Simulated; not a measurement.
# BiBrF3: a trial structure relaxed

Where does this trial cell of BiBrF3 go when cell and atoms are let free?

Program: an electronic-structure code. Level of theory: DFT PBE, scalar-relativistic, plane waves, PAW. These are calculated values, not measurements.

### Step 1. The starting structure

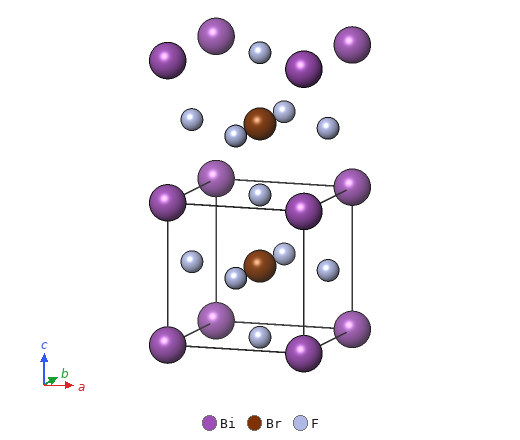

Start, viewed slightly off an axis; bismuth purple, bromine brown, fluorine light blue. 1×1×2 cells are drawn. Atoms on the faces are drawn again on the opposite ones.

Coordinates:

```xyz
5
Lattice="4.6671 0.0000 0.0000 0.0000 4.6671 0.0000 0.0000 0.0000 4.6671" Properties=species:S:1:pos:R:3 pbc="T T T"
Bi    0.0000    0.0000    0.0000
Br    2.3335    2.3335    2.3335
F     0.0000    2.3335    2.3335
F     2.3335    0.0000    2.3335
F     2.3335    2.3335    0.0000
```

Recipe of the guess: species swapped into a database cell of Ca3SbN (Pm-3m, No. 221), with F on the Ca sites, Br on the Sb sites and Bi on the N sites. Lengths come from tabulated atomic sizes and are only a guess.

### Step 2. The guess as it stands, on a coarse mesh

File input.yaml:

```yaml
crystal:
  lattice:
    - [4.66709138, 0.0, 0.0]
    - [0.0, 4.66709138, 0.0]
    - [0.0, 0.0, 4.66709138]
  atoms:
    - { symbol: Bi, position: [0.0, 0.0, 0.0] }
    - { symbol: Br, position: [0.5, 0.5, 0.5] }
    - { symbol: F, position: [0.0, 0.5, 0.5] }
    - { symbol: F, position: [0.5, 0.0, 0.5] }
    - { symbol: F, position: [0.5, 0.5, 0.0] }
basis:
  ecutwfc: 420
kpoints:
  mp_grid: { grid: [4, 4, 4] }
hamiltonian:
  xc: pbe
scf:
  occupations: { method: gaussian, width: 0.1 }
  lower_state_search: "off"
output:
  forces: true
  stress: true
  eigenvalues: true
```

Launch:

```console
> dft run input.yaml --threads 1 --pin off --max-ram 2048MiB --backend cpu --events-out ev --progress --plain --runs-dir out
```

The log of the run (excerpt; [...] marks lines left out):

```text
Warning: RAYON_NUM_THREADS=1 ignored (pool sized by the plan → 1); use --threads N
[...]
Pseudopotentials: kind: paw
Pseudopotential: Bi, paw, valence charge 15, recommended cutoff 420 eV (normal), Bi.paw
Pseudopotential: Br, paw, valence charge 7, recommended cutoff 420 eV (normal), Br.paw
Pseudopotential: F, paw, valence charge 7, recommended cutoff 420 eV (normal), F.paw
Functional definition: PBE
[...]
Crystal: 5 atoms, lattice volume = 101.657 Å³
Basis set: ecut = 420 eV, 1935 PW (Γ), exchange–correlation on 64×64×64 points (8 copies of the dense FFT grid, shifted against one another)
Bands: 27, of which v1, the nominal top of the filled ones, is band 22 counted from 1 (21 counted from 0)
Symmetry: 48 space group operations
[...]
SCF converged after 7 iterations
Free energy (F): -17597.972576 eV
[...]
E sigma→0 (E₀):  -17597.960388 eV
Entropy (-TS):   -0.024374 eV (-4.875 meV/atom)
Fermi energy:    5.197193 eV
[...]
--- Forces (eV/Å), atoms counted from 1 ---
  atom   1  Bi    -0.00000000    -0.00000000     0.00000000
  atom   2  Br    -0.00000000     0.00000000     0.00000000
  atom   3  F      0.00000000     0.00000000    -0.00000000
  atom   4  F      0.00000000    -0.00000000    -0.00000000
  atom   5  F      0.00000000     0.00000000     0.00000000
[...]
--- Stress (GPa, compression-positive) ---
       -1.366692      -0.000000       0.000000
       -0.000000      -1.366692      -0.000000
        0.000000      -0.000000      -1.366692
  P = ⅓ Tr σ = -1.3667 GPa (-13.667 kbar)
--- Band table (eV; the first three rows and the last of 10) ---
[... band rows left out ...]
[...]
```

Wall time 1.6 s (1 thread of Arm Neoverse V2, shared host); peak memory 0.32 GiB.

Read-out: pressure -1.4 GPa, largest force 0.00 eV/Å, gap on this mesh none (metal). The relaxation goes to the converged mesh at once.

[end of part 1 of 3]
